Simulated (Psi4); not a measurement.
**Single-point calculation of C₂H₅AlS**

- system: C₂H₅AlS
- method: TPSSh/aug-cc-pVDZ, RKS (Psi4 1.11)

The geometry comes from this level: PBE0-D4/def2-TZVP.

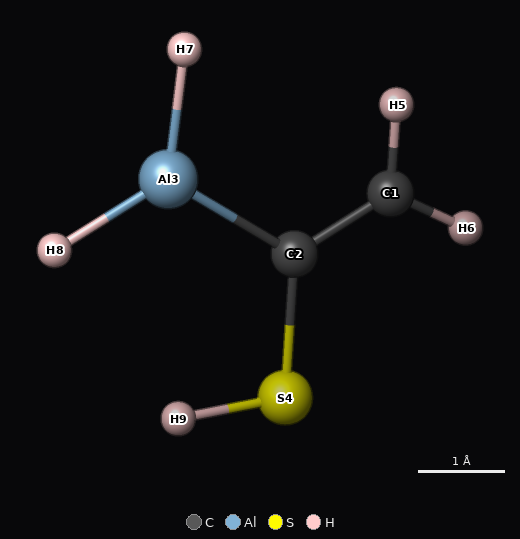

Figure 1. The structure (ball-and-stick view, seen at a tilt; atoms are numbered from 1 in the order of the input). Sticks mark near contacts. Bond lengths as drawn: Al–C 1.94 Å, Al–H 1.58 to 1.59 Å, C–C 1.34 Å, C–H 1.09 Å, C–S 1.76 Å and H–S 1.34 Å.

**Input (c2h5als.in)**
```
memory 1600 MB

molecule {
  0 1
  C     -0.052000     1.292400    -0.845400
  C     -0.306500     0.328600     0.050700
  Al     0.856000    -1.226200     0.087600
  S     -1.665000     0.490100     1.153000
  H      0.786500     1.197000    -1.528500
  H     -0.647600     2.198400    -0.942300
  H      2.057300    -1.282500    -0.943100
  H      0.559000    -2.374400     1.142300
  H     -1.499300    -0.669600     1.808500
  symmetry c1
}

set basis aug-cc-pVDZ
set scf_type df

E = energy('tpssh')
```

Machine: 1 thread of Intel Xeon (Granite Rapids), 16 GiB of memory available, shared host.

Launch command:
```bash
psi4 c2h5als.in c2h5als.out -n 1
```

**Log**
```
Psi4 1.11 release

   => Loading Basis Set <=

    Name: AUG-CC-PVDZ
    Role: ORBITAL
    Keyword: BASIS

         ---------------------------------------------------------
                                   SCF
                              RKS Reference
                        1 Threads,   1525 MiB Core
         ---------------------------------------------------------

  ==> Geometry <==

    Molecular point group: c1
    Full point group: C1

    Geometry (in Angstrom), charge = 0, multiplicity = 1:

       Center              X                  Y                   Z               Mass
    ------------   -----------------  -----------------  -----------------  -----------------
         C            0.325003557355     1.279917564362    -1.177521249687    12.000000000000
         C            0.070503557355     0.316117564362    -0.281421249687    12.000000000000
         AL           1.233003557355    -1.238682435638    -0.244521249687    26.981538530000
         S           -1.287996442645     0.477617564362     0.820878750313    31.972071174400
         H            1.163503557355     1.184517564362    -1.860621249687     1.007825032230
         H           -0.270596442645     2.185917564362    -1.274421249687     1.007825032230
         H            2.434303557355    -1.294982435638    -1.275221249687     1.007825032230
         H            0.936003557355    -2.386882435638     0.810178750313     1.007825032230
         H           -1.122296442645    -0.682082435638     1.476378750313     1.007825032230

  Running in c1 symmetry.

  Rotational constants: A =      0.23661  B =      0.10049  C =      0.07053 [cm^-1]
  Rotational constants: A =   7093.46432  B =   3012.63402  C =   2114.56654 [MHz]
  Nuclear repulsion =  179.138942289565534

  Charge       = 0
  Multiplicity = 1
  Electrons    = 46
  Nalpha       = 23
  Nbeta        = 23

  ==> Algorithm <==

  SCF Algorithm Type is DF.
  DIIS enabled.
  MOM disabled.
  Fractional occupation disabled.
  Guess Type is SAD.
  Energy threshold   = 1.00e-06
  Density threshold  = 1.00e-06
  Integral threshold = 1.00e-12

  ==> Primary Basis <==

  Basis Set: AUG-CC-PVDZ
    Blend: AUG-CC-PVDZ
    Number of shells: 65
    Number of basis functions: 145
    Number of Cartesian functions: 153
    Spherical Harmonics?: true
    Max angular momentum: 2

  ==> DFT Potential <==

   => LibXC <=

    Version 7.1.2

   => Composite Functional: TPSSH <=

    TPSSh Hyb-GGA Exchange-Correlation Functional

    Deriv               =              1
    GGA                 =           TRUE
    Meta                =           TRUE

    Exchange Hybrid     =           TRUE
    MP2 Hybrid          =          FALSE

   => Exchange Functionals <=

    0.9000   Tao, Perdew, Staroverov & Scuseria

   => Exact (HF) Exchange <=

    0.1000               HF

   => Correlation Functionals <=

    1.0000   Tao, Perdew, Staroverov & Scuseria

   => LibXC Density Thresholds  <==

    XC_HYB_MGGA_XC_TPSSH:  1.00E-15

   => Molecular Quadrature <=

    Radial Scheme          =       TREUTLER
    Pruning Scheme         =           NONE
    Nuclear Scheme         =       TREUTLER

    Blocking Scheme        =         OCTREE
    BS radius alpha        =              1
    Pruning alpha          =              1
    Radial Points          =             75
    Spherical Points       =            302
    Total Points           =         196177
    Total Blocks           =           1516
    Max Points             =            256
    Max Functions          =            145
    Weights Tolerance      =       1.00E-15

   => Loading Basis Set <=

    Name: (AUG-CC-PVDZ AUX)
    Role: JKFIT
    Keyword: DF_BASIS_SCF

  ==> Integral Setup <==

  DFHelper Memory: AOs need 0.098 GiB; user supplied 0.098 GiB.
  SCF_SUBTYPE=INCORE selected. In-core MEM_DF algorithm will be used.
  Using in-core AOs.

  ==> MemDFJK: Density-Fitted J/K Matrices <==

    J tasked:                   Yes
    K tasked:                   Yes
    wK tasked:                   No
    Memory [MiB]:               100
    Algorithm:                 Core
    Schwarz Cutoff:           1E-12
    Mask sparsity (%):       0.0856
    Fitting Condition:        1E-10

   => Auxiliary Basis Set <=

  Basis Set: (AUG-CC-PVDZ AUX)
    Blend: AUG-CC-PVDZ-JKFIT
    Number of shells: 196
    Number of basis functions: 588
    Number of Cartesian functions: 677
    Spherical Harmonics?: true
    Max angular momentum: 3

  Cached 50.0% of DFT collocation blocks in 0.926 [GiB].

  Minimum eigenvalue in the overlap matrix is 5.1376740761E-05.
  Reciprocal condition number of the overlap matrix is 4.8705199681E-06.
    Using symmetric orthogonalization.

  ==> Pre-Iterations <==

  SCF Guess: Superposition of Atomic Densities via on-the-fly atomic UHF (no occupation information).

   -------------------------
    Irrep   Nso     Nmo
   -------------------------
     A        145     145
   -------------------------
    Total     145     145
   -------------------------

  ==> Iterations <==

                           Total Energy        Delta E     RMS |[F,P]|

   @DF-RKS iter SAD:  -719.28200513225340   -7.19282e+02   0.00000e+00
   @DF-RKS iter   1:  -719.25028543881831    3.17197e-02   6.95605e-03 DIIS/ADIIS
   @DF-RKS iter   2:  -714.75525438329328    4.49503e+00   1.56215e-02 DIIS/ADIIS
   @DF-RKS iter   3:  -719.82780700046999   -5.07255e+00   1.22779e-03 DIIS/ADIIS
   @DF-RKS iter   4:  -719.83387760617086   -6.07061e-03   1.17840e-03 DIIS/ADIIS
   @DF-RKS iter   5:  -719.85003626575735   -1.61587e-02   4.09070e-04 DIIS/ADIIS
   @DF-RKS iter   6:  -719.85218900318944   -2.15274e-03   1.34049e-04 DIIS/ADIIS
   @DF-RKS iter   7:  -719.85240536935476   -2.16366e-04   2.47883e-05 DIIS
   @DF-RKS iter   8:  -719.85241240551204   -7.03616e-06   8.65865e-06 DIIS
   @DF-RKS iter   9:  -719.85241357480413   -1.16929e-06   8.43179e-07 DIIS
   @DF-RKS iter  10:  -719.85241358784390   -1.30398e-08   1.10462e-07 DIIS
  Energy and wave function converged.

  ==> Post-Iterations <==

   Electrons on quadrature grid:
      Ntotal   =   45.9999690702 ; deviation = -3.093e-05

    Orbital Energies [Eh]
    ---------------------

    Doubly Occupied:

       1A    -88.746759     2A    -55.937244     3A    -10.144686
       4A    -10.134832     5A     -7.880276     6A     -5.831424
       7A     -5.827663     8A     -5.821518     9A     -4.091739
      10A     -2.641125    11A     -2.632413    12A     -2.631678
      13A     -0.789622    14A     -0.696204    15A     -0.531522
      16A     -0.467639    17A     -0.406280    18A     -0.380033
      19A     -0.365335    20A     -0.322407    21A     -0.299487
      22A     -0.274995    23A     -0.219766

    Virtual:

      24A     -0.080744    25A     -0.015375    26A     -0.014142
      27A      0.003758    28A      0.007506    29A      0.012069
      30A      0.017986    31A      0.023961    32A      0.035145
      33A      0.035724    34A      0.051739    35A      0.065495
      36A      0.069336    37A      0.077030    38A      0.077487
      39A      0.079608    40A      0.079915    41A      0.090600
      42A      0.097654    43A      0.102835    44A      0.110897
      45A      0.120538    46A      0.126899    47A      0.130524
      48A      0.132778    49A      0.140969    50A      0.147650
      51A      0.169197    52A      0.193879    53A      0.210769
      54A      0.212795    55A      0.219249    56A      0.224557
      57A      0.235928    58A      0.262846    59A      0.268088
      60A      0.274294    61A      0.293884    62A      0.298169
      63A      0.299094    64A      0.306826    65A      0.308234
      66A      0.316676    67A      0.325880    68A      0.338525
      69A      0.351298    70A      0.355478    71A      0.365200
      72A      0.394704    73A      0.412821    74A      0.428723
      75A      0.431926    76A      0.439959    77A      0.448976
      78A      0.452109    79A      0.466460    80A      0.480772
      81A      0.493791    82A      0.512742    83A      0.524384
      84A      0.558260    85A      0.560796    86A      0.570752
      87A      0.582838    88A      0.590437    89A      0.597294
      90A      0.631810    91A      0.635715    92A      0.644421
      93A      0.685212    94A      0.687824    95A      0.719507
      96A      0.748526    97A      0.753534    98A      0.768815
      99A      0.783897   100A      0.813153   101A      0.879726
     102A      0.892253   103A      0.909074   104A      0.946498
     105A      0.970760   106A      0.981513   107A      0.998078
     108A      1.038549   109A      1.044480   110A      1.077101
     111A      1.109683   112A      1.165165   113A      1.228118
     114A      1.302640   115A      1.341425   116A      1.367910
     117A      1.404750   118A      1.442334   119A      1.477973
     120A      1.613848   121A      1.615147   122A      1.649815
     123A      1.659081   124A      1.689630   125A      1.702502
     126A      1.712721   127A      1.752748   128A      1.759652
     129A      1.777763   130A      1.790146   131A      1.819879
     132A      1.910012   133A      1.936554   134A      2.023204
     135A      2.030428   136A      2.045053   137A      2.071621
     138A      2.094719   139A      2.172403   140A      2.233714
     141A      2.273198   142A      2.335384   143A      2.467202
     144A      2.812262   145A      2.919940

    Final Occupation by Irrep:
              A
    DOCC [    23 ]
    NA   [    23 ]
    NB   [    23 ]

  @DF-RKS Final Energy:  -719.85241358784390

   => Energetics <=

    Nuclear Repulsion Energy =            179.1389422895655343
    One-Electron Energy =               -1348.6592198631276460
    Two-Electron Energy =                 501.2238788302055923
    DFT Exchange-Correlation Energy =     -51.5560148444875068
    Empirical Dispersion Energy =           0.0000000000000000
    VV10 Nonlocal Energy =                  0.0000000000000000
    Total Energy =                       -719.8524135878438983

Computation Completed

Properties will be evaluated at   0.000000,   0.000000,   0.000000 [a0]

Properties computed using the SCF density matrix

 Multipole Moments:

 ------------------------------------------------------------------------------------
     Multipole            Electronic (a.u.)      Nuclear  (a.u.)        Total (a.u.)
 ------------------------------------------------------------------------------------

 L = 1.  Multiply by 2.5417464519 to convert [e a0] to [Debye]
 Dipole X            :         -1.5271455            1.7670142            0.2398687
 Dipole Y            :         -0.3857906            0.2299947           -0.1557959
 Dipole Z            :          1.6363207           -1.7424739           -0.1061532
 Magnitude           :                                                    0.3050867

 ------------------------------------------------------------------------------------

	total time  =         19 seconds =       0.32 minutes

    Psi4 run time: 0:00:19.18
```

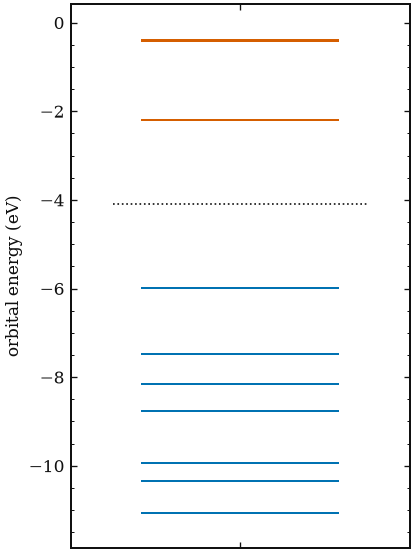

Figure 2. Orbital energies near the frontier; the dotted line parts filled from empty levels, and levels within 0.02 eV of each other stand side by side. Highest filled −5.98 eV, lowest empty −2.20 eV, 3.78 eV apart.

**Summary**

| quantity | value |
| --- | --- |
| outcome | converged |
| total energy | −719.852414 hartree |
| basis functions | 145 |
| HOMO | −5.98 eV |
| LUMO | −2.20 eV |
| dipole moment | 0.78 D |
| wall time | 20 s |
| peak memory | 1.3 GiB |
